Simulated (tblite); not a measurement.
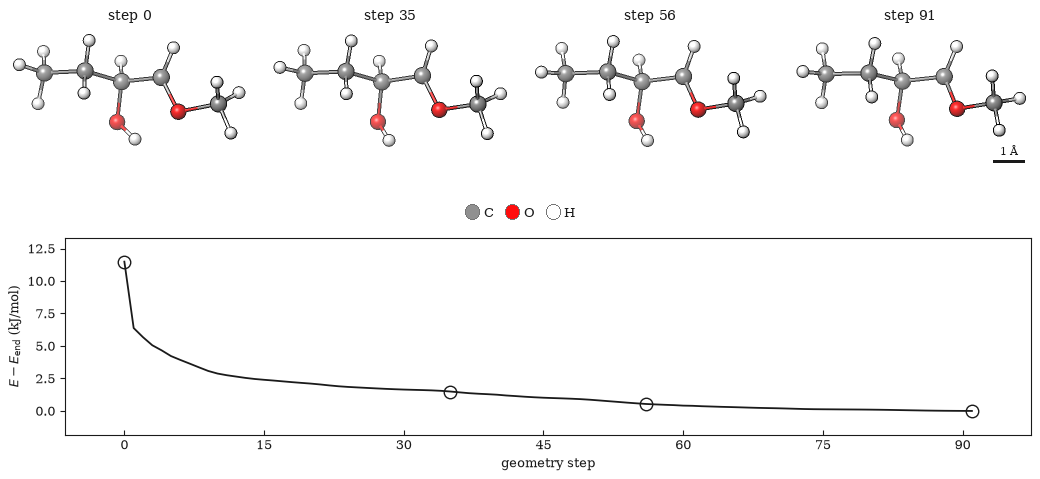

Frames of a relaxation of C5H11O2 (multiplicity 2), marked on the history of the run. A ball-and-stick model, seen at a tilt.

These are results of GFN2-xTB geometry optimisation, gas phase in tblite, not measurements. 

What happens along the run?

Answer. The energy falls by 11.5 kJ/mol in 91 geometry steps. The atom that moves furthest after the best rigid fit is an H atom (0.53 Å). Largest moves by element: H 0.53 Å, C 0.29 Å, O 0.26 Å. Near-neighbour distances that change, for instance: C–O 1.432 → 1.401 Å, H–O 0.985 → 0.964 Å, C–H 1.110 → 1.092 Å, C–C 1.538 → 1.554 Å. Among the angles between lasting bonds that change: C–O–C 111.8° → 115.8°, C–C–O 118.2° → 115.3°, H–C–H 111.2° → 108.7°. Groups turn about C–O by about 20°. From step 0 to 35: an H atom moves most (0.20 Å), energy −10.00 kJ/mol. From step 35 to 56: H atoms move most (0.22 Å), energy −0.96 kJ/mol. From step 56 to 91: an H atom moves most (0.19 Å), energy −0.54 kJ/mol.

Run time: the GFN2-xTB geometry optimisation behind this (18 atoms in its input) took 0.38 s of wall time on one thread of Arm Neoverse V2, with a peak memory of 0.18 GiB. The host was shared with other jobs.
